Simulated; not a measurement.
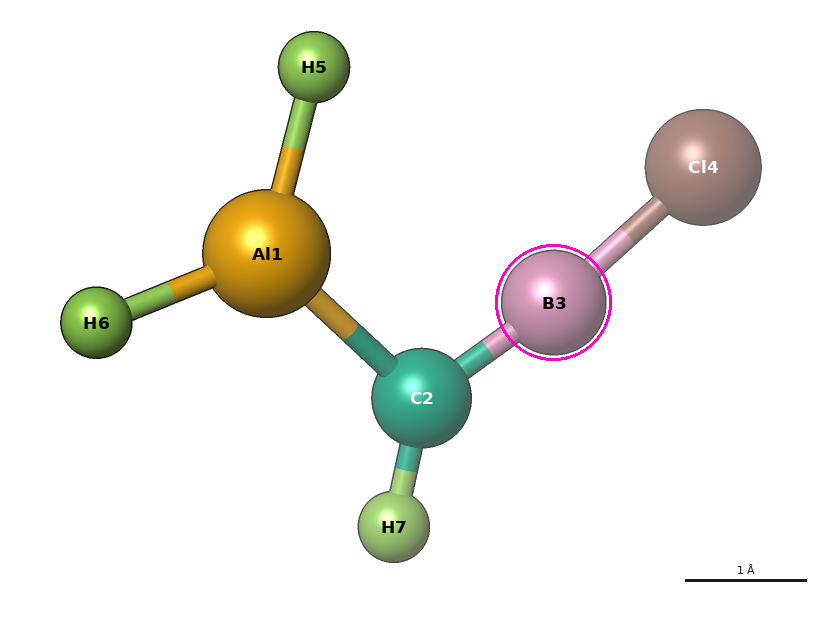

Orthographic view. Atoms fade into the background with distance from the viewer. Computed geometry: PBE-D4/def2-SVP optimisation. No frequency run is at hand to confirm it as a minimum.

Name the neighbours of the circled atom.

Answer. The circled atom is B3; it is bonded to C2, Cl4.

Which two atoms are farthest apart in space?

Answer. Cl4 and H6, 5.53 Å.

What is the shortest path along bonds from the circled atom to H6?

Answer. B3–C2–Al1–H6, 3 bonds; through space the two are 4.12 Å apart.

Time and hardware: the run behind this (7 atoms in its input) needed 10 s (wall time) on 2 threads of Arm Neoverse V2. The host was shared with other jobs. The program was a development build.
